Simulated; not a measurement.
# Run report: Fe2Co3, geometry relaxation (part 1 of 2)

System: Fe2Co3 (5 atoms in the cell).
Method: DFT PBE, scalar-relativistic, plane waves, PAW, spin-polarised.

The structure was made by a generator, so it may or may not be a known phase. Figures and captions count atoms from 1; the log counts them from 0 in places.

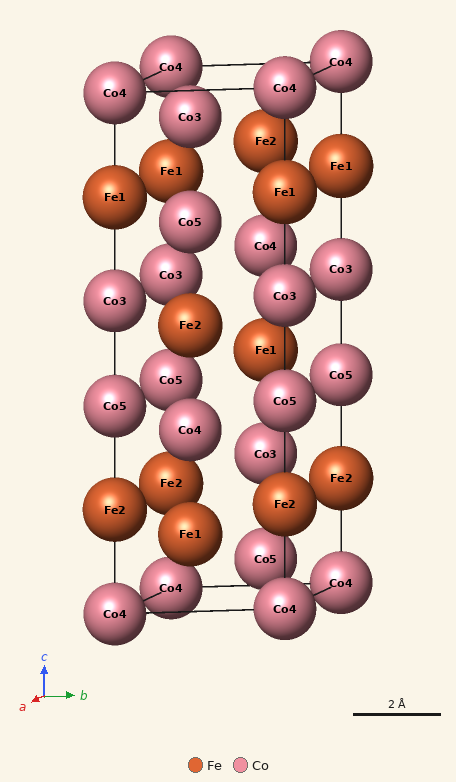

Figure 1. The input geometry (spheres-only view of the cell 3 times as large as that of the calculation, set on its symmetry axes, seen slightly off an axis; atoms are numbered from 1 in the order of the input). An atom can appear more than once, as a periodic image.

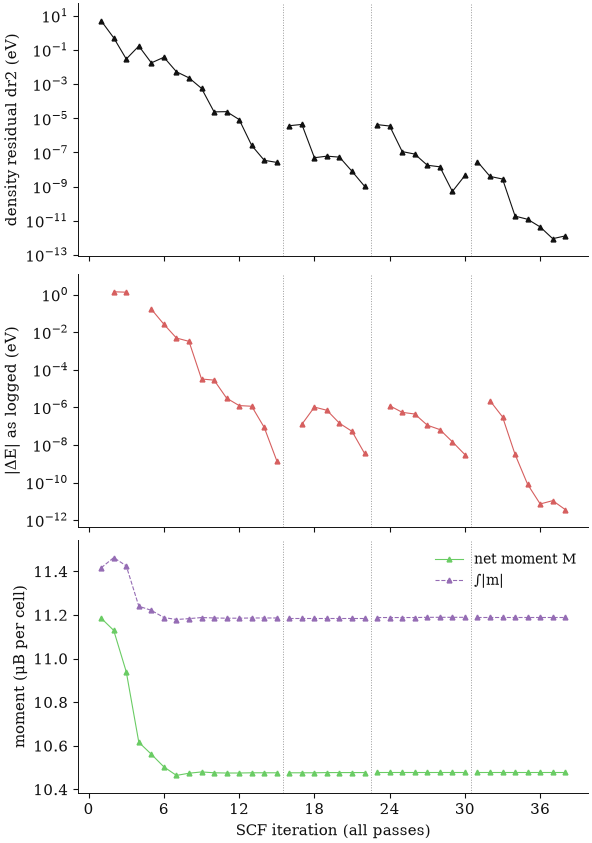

Figure 2. Convergence of the self-consistent field: density residual dr2, size of the energy change and magnetic moment against the SCF iteration. The dotted lines part the SCF passes of the relaxation: geometry steps, rejected trials and re-solves on a re-selected basis. The passes take 15, 7, 8 and 8 iterations. The net moment goes from 11.2 to 10.5 μB per cell.

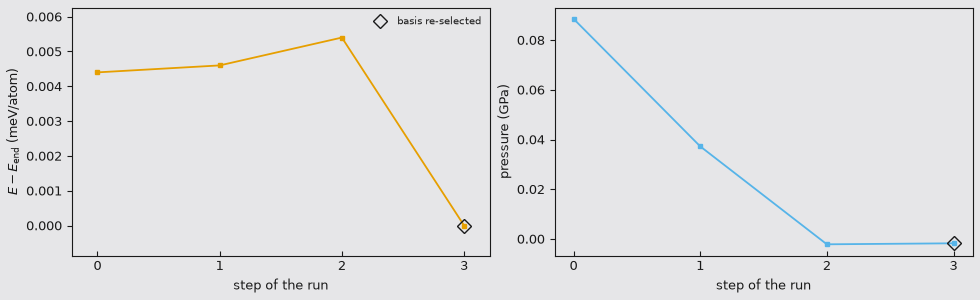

Figure 3. Progress of the relaxation, step by step (the first geometry is step 0 here and step 1 in the log). The atoms keep their places relative to the cell (all moves are under 0.005 Å). The space group stays R-3m (No. 166). The energy rises by next to nothing (0.0 meV per atom) in 2 geometry steps. Largest force component: 0.0089 eV/Å at the start, 0.00051 eV/Å at the end. The pressure goes from 0.09 to 0.00 GPa. A last SCF at the same geometry on a re-selected plane-wave basis shifts the energy by next to nothing (0.0 meV per atom).

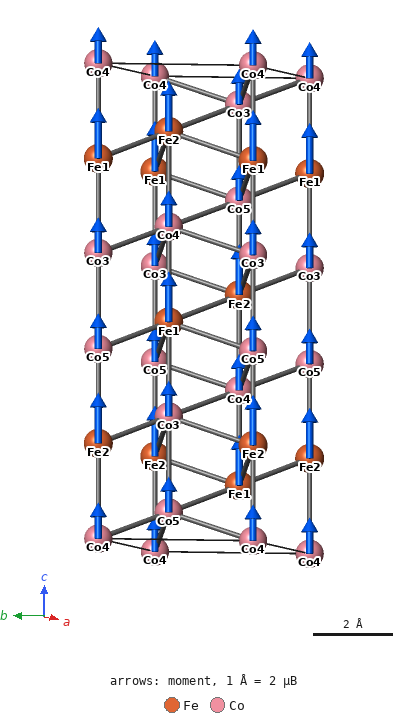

Figure 4. Magnetic moments of the sites as blue arrows (ball-and-stick view of the cell 3 times as large as that of the calculation, set on its symmetry axes, seen at an oblique angle; atoms are numbered from 1 in the order of the input); small moments hardly show. The run is collinear, so the axis drawn is arbitrary. Site moments: Fe1, Fe2 (2.61 μB); Co4 (1.87 μB); Co3, Co5 (1.84 μB). They are counted near the atoms and needn't add up to the moment of the cell.

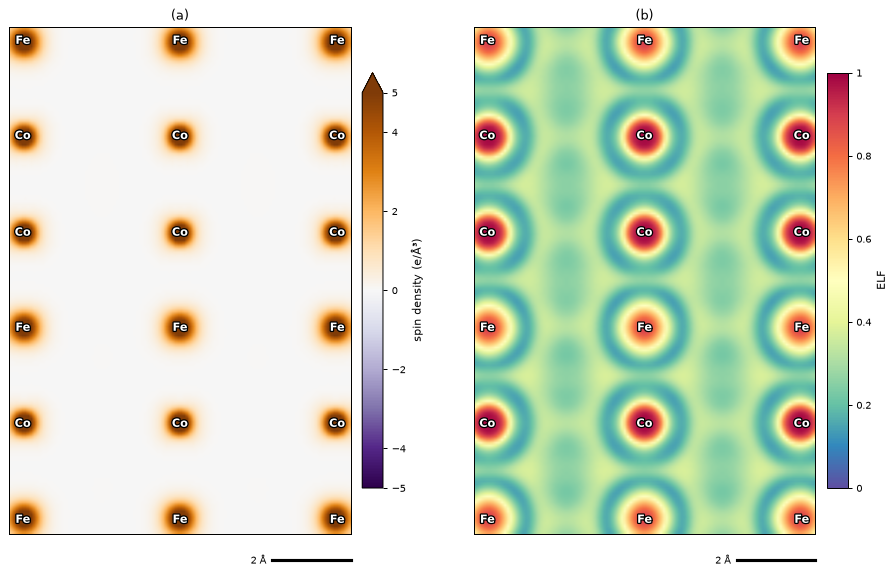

Figure 5. (a) magnetisation density (up minus down); (b) electron localisation function on the (100) plane of the conventional cell. Atoms in the plane: Fe and Co. Fe–Co (2.43 Å): the ELF is about 0.25 at the midpoint (no localised pair between them). Co–Co (2.47 Å): the ELF is about 0.25 at the midpoint (no localised pair between them). The strong features right at Fe and Co lie inside the PAW spheres (semicore, d or f shells) and say nothing about bonding. The cell of the calculation (5 atoms) carries 10.5 μB net. The fields are those of the smooth PAW valence density.

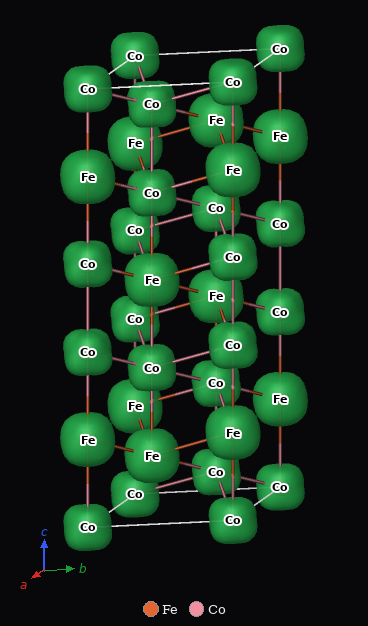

Figure 6. Isosurface of the spin density (up minus down) at +0.3 e/Å³ (green), seen slightly off an axis. Sticks mark near contacts. The outline is the cell set on symmetry axes. The cell of the calculation (5 atoms) carries 10.5 μB net.

These pictures come from the run below.

## The input
```yaml
crystal:
  lattice:
    - [2.0066892935, 1.1585626038, 4.0754633]
    - [-2.0066892935, 1.1585626038, 4.0754633]
    - [0.0, -2.3171252075, 4.0754633]
  atoms:
    - { symbol: Fe, position: [0.799615, 0.799615, 0.799615], spin: 2.87 }
    - { symbol: Fe, position: [0.200385, 0.200385, 0.200385], spin: 2.87 }
    - { symbol: Co, position: [0.601023, 0.601023, 0.601023], spin: 2.02 }
    - { symbol: Co, position: [0.0, 0.0, 0.0], spin: 2.06 }
    - { symbol: Co, position: [0.398977, 0.398977, 0.398977], spin: 2.02 }
basis:
  ecutwfc: 420
kpoints:
  mp_grid: { grid: [12, 12, 12] }
hamiltonian:
  xc: pbe
scf:
  occupations: { method: gaussian, width: 0.2 }
output:
  forces: true
  stress: true
  eigenvalues: true
  populations: true
  write_density: true
  write_potential: true
  elf: true
  volumetric_format: npy
magnetization:
  spin_polarized: true
relax:
  adjacent_minimum: "off"
  f_tol: 0.001
  max_steps: 60
  cell: { stress_tol: 0.01 }
```

Launch command:
```bash
dft run input.yaml --threads 4 --pin off --max-ram 8192MiB --backend cpu --events-out ev --progress --plain --runs-dir out
```

## What the program printed
```
Engine: dft, x86_64-unknown-linux-gnu
Pseudopotentials: kind: paw
Pseudopotential: Fe, paw, valence charge 16, recommended cutoff 420 eV (normal), Fe.paw
Pseudopotential: Co, paw, valence charge 17, recommended cutoff 420 eV (normal), Co.paw
Functional definition: PBE
  parameter kappa = 0.804
  parameter beta = 0.06672455060314922
  exchange = pbe_x(kappa = kappa, mu = beta*pi^2/3)
  correlation = pbe_c(beta = beta)
Crystal: 5 atoms, lattice volume = 56.850 Å³
Basis set: ecut = 420 eV, 1141 PW (Γ), exchange–correlation on 64×64×64 points (8 copies of the dense FFT grid, shifted against one another)
Bands: 57, of which v1, the nominal top of the filled ones, is band 42 counted from 1 (41 counted from 0)
Symmetry: 12 space group operations
Space group: R-3m (ITA 166), of the structure as read, at distance tolerance 3.8e-5 Å
Magnetic group: BNS 166.97 (UNI 1327), of the structure as read, at distance tolerance 3.8e-5 Å
k-points: 189 of 1728
Non-local potential: Fe, projectors of the file, l = 0: 3, l = 1: 2, l = 2: 3, l = 3: 1
Non-local potential: Co, projectors of the file, l = 0: 3, l = 1: 2, l = 2: 3, l = 3: 1
PAW form: soft (Blöchl's): semilocal exchange-correlation on the pseudo side does not see the compensation charge
PAW one-centre angular grid: Fe, 590 points (default); XC on 64 Gauss nodes
PAW one-centre angular grid: Co, 590 points (default); XC on 64 Gauss nodes
Initial density: superposition of atomic densities (chi_scale 0.1, normalization cell)
Starting moments: Σ|m| = 11.84 μB on 5 of 5 sites
Initial wavefunctions: pseudopotential atomic-orbital guess
Functional: x = pbe(κ = 0.804, μ = 0.2195149727645171), c = pbe(β = 0.06672455060314922)
SCF iter   1: F=—  HF=-24338.222400 eV  |F-HF|=—  |Δ(HF+E_count)|=         —  Δρ=9.25e-2 (↑3.30e-2 ↓9.25e-2)  dr2=5.04e0  dr2_m=6.09e-1  M=11.185 μB ∫|m|=11.416 μB  β_m=0.30  ethr=3.10e-3  ⟨swp⟩=5.1  Hψ=65895  notcnv=0  defer=142
Mixer restart at iter 1: flushing history
preconditioner: auto → Kerker (q_TF=auto, 2.906 Å⁻¹)  [metal: Δε(μ)=0.003 eV  Ē_g=8.297 eV  σ=0.200 eV  W_gap=0.01  n_scr=20 (ndim 8)  ℏωp=32.3 eV  f_vac=0.000  D(μ)=5.28/eV (n_scr^D=64)]
spin=Collinear: Kerker preconditioning applied to the charge; magnetization (m = ρ↑ − ρ↓) channel mixes plain (no charge-response kernel on spin).
SCF iter   2: F=—  HF=-24336.798264 eV  |F-HF|=—  |Δ(HF+E_count)|=    1.42e0  Δρ=4.39e-2 (↑1.50e-2 ↓4.39e-2)  dr2=5.11e-1  dr2_m=3.86e-1  M=11.129 μB ∫|m|=11.463 μB  β_m=0.39  ethr=3.10e-3  ⟨swp⟩=2.2  Hψ=34435  notcnv=0  defer=1994
SCF iter   3: F=—  HF=-24338.149335 eV  |F-HF|=—  |Δ(HF+E_count)|=    1.35e0  Δρ=1.64e-2 (↑1.64e-2 ↓1.48e-2)  dr2=2.94e-2  dr2_m=9.67e-2  M=10.939 μB ∫|m|=11.425 μB  β_m=0.57  ethr=6.15e-4  ⟨swp⟩=2.1  Hψ=27560  notcnv=0  defer=1992
SCF iter   4: F=—  HF=-24339.242071 eV  |F-HF|=—  |Δ(HF+E_count)|=         —  Δρ=1.58e-2 (↑7.94e-3 ↓1.58e-2)  dr2=1.69e-1  dr2_m=1.82e-2  M=10.616 μB ∫|m|=11.240 μB  β_m=0.57  ethr=3.54e-5  ⟨swp⟩=2.0  Hψ=42428  notcnv=0  defer=2024
Mixer restart at iter 4: flushing history
SCF iter   5: F=—  HF=-24339.410559 eV  |F-HF|=—  |Δ(HF+E_count)|=   1.68e-1  Δρ=5.30e-3 (↑5.30e-3 ↓4.70e-3)  dr2=1.75e-2  dr2_m=6.01e-3  M=10.561 μB ∫|m|=11.221 μB  β_m=0.62  ethr=3.54e-5  ⟨swp⟩=2.0  Hψ=42713  notcnv=0  defer=2032
SCF iter   6: F=—  HF=-24339.437010 eV  |F-HF|=—  |Δ(HF+E_count)|=   2.65e-2  Δρ=6.86e-3 (↑2.85e-3 ↓6.86e-3)  dr2=3.73e-2  dr2_m=3.51e-3  M=10.503 μB ∫|m|=11.188 μB  β_m=0.76  ethr=2.11e-5  ⟨swp⟩=2.0  Hψ=37965  notcnv=0  defer=2027
SCF iter   7: F=—  HF=-24339.441925 eV  |F-HF|=—  |Δ(HF+E_count)|=   4.91e-3  Δρ=3.12e-3 (↑1.31e-3 ↓3.12e-3)  dr2=5.29e-3  dr2_m=5.98e-4  M=10.464 μB ∫|m|=11.179 μB  β_m=0.80  ethr=2.11e-5  ⟨swp⟩=2.0  Hψ=38065  notcnv=0  defer=2032
SCF iter   8: F=—  HF=-24339.445197 eV  |F-HF|=—  |Δ(HF+E_count)|=   3.27e-3  Δρ=1.85e-3 (↑1.24e-3 ↓1.85e-3)  dr2=2.32e-3  dr2_m=2.04e-4  M=10.474 μB ∫|m|=11.183 μB  β_m=0.87  ethr=6.37e-6  ⟨swp⟩=2.2  Hψ=35629  notcnv=0  defer=2031
SCF iter   9: F=—  HF=-24339.445229 eV  |F-HF|=—  |Δ(HF+E_count)|=   3.24e-5  Δρ=5.98e-4 (↑5.02e-4 ↓5.98e-4)  dr2=5.63e-4  dr2_m=6.20e-6  M=10.480 μB ∫|m|=11.188 μB  β_m=0.83  ethr=2.80e-6  ⟨swp⟩=2.0  Hψ=37080  notcnv=0  defer=2031
SCF iter  10: F=—  HF=-24339.445201 eV  |F-HF|=—  |Δ(HF+E_count)|=   2.83e-5  Δρ=1.77e-4 (↑1.06e-4 ↓1.77e-4)  dr2=2.37e-5  dr2_m=2.00e-6  M=10.476 μB ∫|m|=11.186 μB  β_m=0.79  ethr=6.78e-7  ⟨swp⟩=2.0  Hψ=28196  notcnv=0  defer=2031
SCF iter  11: F=—  HF=-24339.445204 eV  |F-HF|=—  |Δ(HF+E_count)|=   3.10e-6  Δρ=1.66e-4 (↑1.09e-4 ↓1.66e-4)  dr2=2.44e-5  dr2_m=8.58e-7  M=10.475 μB ∫|m|=11.185 μB  β_m=0.66  ethr=2.86e-8  ⟨swp⟩=2.0  Hψ=37639  notcnv=0  defer=2031
SCF iter  12: F=—  HF=-24339.445205 eV  |F-HF|=—  |Δ(HF+E_count)|=   1.25e-6  Δρ=1.03e-4 (↑4.49e-5 ↓1.03e-4)  dr2=8.43e-6  dr2_m=6.69e-7  M=10.475 μB ∫|m|=11.185 μB  β_m=0.83  ethr=2.86e-8  ⟨swp⟩=2.1  Hψ=27699  notcnv=0  defer=2031
SCF iter  13: F=—  HF=-24339.445207 eV  |F-HF|=—  |Δ(HF+E_count)|=   1.15e-6  Δρ=1.75e-5 (↑1.15e-5 ↓1.75e-5)  dr2=2.56e-7  dr2_m=2.41e-8  M=10.476 μB ∫|m|=11.186 μB  β_m=0.91  ethr=1.02e-8  ⟨swp⟩=2.0  Hψ=25898  notcnv=0  defer=2031
SCF iter  14: F=—  HF=-24339.445207 eV  |F-HF|=—  |Δ(HF+E_count)|=   8.56e-8  Δρ=5.00e-6 (↑5.00e-6 ↓4.81e-6)  dr2=3.46e-8  dr2_m=1.79e-9  M=10.476 μB ∫|m|=11.186 μB  β_m=0.95  ethr=3.08e-10  ⟨swp⟩=2.0  Hψ=28314  notcnv=0  defer=2031
SCF iter  15: F=-24339.445207 eV  HF=-24339.445207 eV  |F-HF|=2.57e-8  |Δ(HF+E_count)|=   1.44e-9  Δρ=5.52e-6 (↑1.89e-6 ↓5.52e-6)  dr2=2.61e-8  dr2_m=1.99e-9  M=10.476 μB ∫|m|=11.186 μB  ethr=4.17e-11  ⟨swp⟩=10.4  Hψ=140650  notcnv=0
SCF 1 converged in 15 iterations: F = -24339.445207 eV  dr2 = 2.61e-8
  greatest PAW one-centre occupation: 1.002 electrons in one spin orbital (limit 2), on the Fe atom at site 1 (counted from 0), in its partial waves of l = 1
relax step   1: F+E_penalty+E_count = -24339.44520656 eV  Δ(F+E_penalty+E_count) = +0.000e0 eV  max|allowed force component| = 8.939e-3 eV/Å  Δτ_max = 0.0000 Å  P = +0.089 GPa  Ω = 56.850 Å³  (15 SCF iters, dr2 threshold 1.00e-7 eV, accepted)
Crystal: 5 atoms, lattice volume = 56.865 Å³
Initial density: handed on by an earlier stage of this run
Starting moments: Σ|m| = 11.84 μB on 5 of 5 sites; this step starts from the density that it was given
Initial wavefunctions: those handed on with the density
iter 1 solved again at ethr=3.91e-9 eV; its pass at ethr=3.10e-3 eV (dr2=3.25e-6 eV) is discarded
SCF iter   1: F=—  HF=-24339.445206 eV  |F-HF|=—  |Δ(HF+E_count)|=         —  Δρ=7.34e-5 (↑7.34e-5 ↓6.72e-5)  dr2=3.67e-6  dr2_m=1.22e-6  M=10.476 μB ∫|m|=11.187 μB  β_m=0.65  ethr=3.91e-9  ⟨swp⟩=2.2  Hψ=82450  notcnv=0
preconditioner: auto → none  [metal: Δε(μ)=0.001 eV  Ē_g=8.580 eV  σ=0.200 eV  W_gap=0.00  n_scr=8 (ndim 8)  ℏωp=32.3 eV  f_vac=0.000  D(μ)=5.51/eV (n_scr^D=70)]
SCF iter   2: F=—  HF=-24339.445206 eV  |F-HF|=—  |Δ(HF+E_count)|=   1.26e-7  Δρ=6.75e-5 (↑6.75e-5 ↓5.96e-5)  dr2=4.36e-6  dr2_m=1.50e-7  M=10.476 μB ∫|m|=11.187 μB  β_m=0.30  ethr=3.91e-9  ⟨swp⟩=2.0  Hψ=37811  notcnv=0
SCF iter   3: F=—  HF=-24339.445205 eV  |F-HF|=—  |Δ(HF+E_count)|=   1.04e-6  Δρ=2.87e-5 (↑1.74e-5 ↓2.87e-5)  dr2=4.90e-8  dr2_m=2.42e-7  M=10.476 μB ∫|m|=11.187 μB  β_m=0.54  ethr=3.91e-9  ⟨swp⟩=2.5  Hψ=36707  notcnv=0
SCF iter   4: F=—  HF=-24339.445206 eV  |F-HF|=—  |Δ(HF+E_count)|=   7.01e-7  Δρ=1.10e-5 (↑4.84e-6 ↓1.10e-5)  dr2=6.06e-8  dr2_m=1.91e-8  M=10.477 μB ∫|m|=11.187 μB  β_m=0.65  ethr=5.91e-11  ⟨swp⟩=2.0  Hψ=37592  notcnv=0
SCF iter   5: F=—  HF=-24339.445206 eV  |F-HF|=—  |Δ(HF+E_count)|=   1.43e-7  Δρ=6.56e-6 (↑6.56e-6 ↓6.03e-6)  dr2=5.30e-8  dr2_m=7.13e-9  M=10.477 μB ∫|m|=11.187 μB  β_m=0.63  ethr=5.91e-11  ⟨swp⟩=2.0  Hψ=37593  notcnv=0
SCF iter   6: F=—  HF=-24339.445206 eV  |F-HF|=—  |Δ(HF+E_count)|=   5.31e-8  Δρ=3.22e-6 (↑3.22e-6 ↓2.96e-6)  dr2=7.82e-9  dr2_m=2.26e-9  M=10.477 μB ∫|m|=11.187 μB  β_m=0.58  ethr=5.91e-11  ⟨swp⟩=2.0  Hψ=36227  notcnv=0
SCF iter   7: F=-24339.445206 eV  HF=-24339.445206 eV  |F-HF|=8.15e-10  |Δ(HF+E_count)|=   3.54e-9  Δρ=1.71e-6 (↑8.93e-7 ↓1.71e-6)  dr2=1.04e-9  dr2_m=7.01e-10  M=10.477 μB ∫|m|=11.187 μB  ethr=9.43e-12  ⟨swp⟩=4.2  Hψ=107904  notcnv=0
SCF 2 converged in 7 iterations: F = -24339.445206 eV  dr2 = 1.04e-9
relax step   2: F+E_penalty+E_count = -24339.44520599 eV  Δ(F+E_penalty+E_count) = +5.759e-7 eV  max|allowed force component| = 6.205e-3 eV/Å  Δτ_max = 0.0003 Å  P = +0.037 GPa  Ω = 56.865 Å³  energy of the carried Pulay correction = -1.432e-5 eV  (7 SCF iters, dr2 threshold 5.11e-8 eV, accepted)
Crystal: 5 atoms, lattice volume = 56.877 Å³
iter 1 solved again at ethr=4.89e-9 eV; its pass at ethr=3.10e-3 eV (dr2=4.06e-6 eV) is discarded
```

The PBE cell relaxation behind this (5 atoms in its input) needed 58 s of wall time on 4 threads of Intel Xeon 6975P-C (Granite Rapids), with a peak memory of 1.2 GiB. The host was shared with other jobs. The program was a development build.
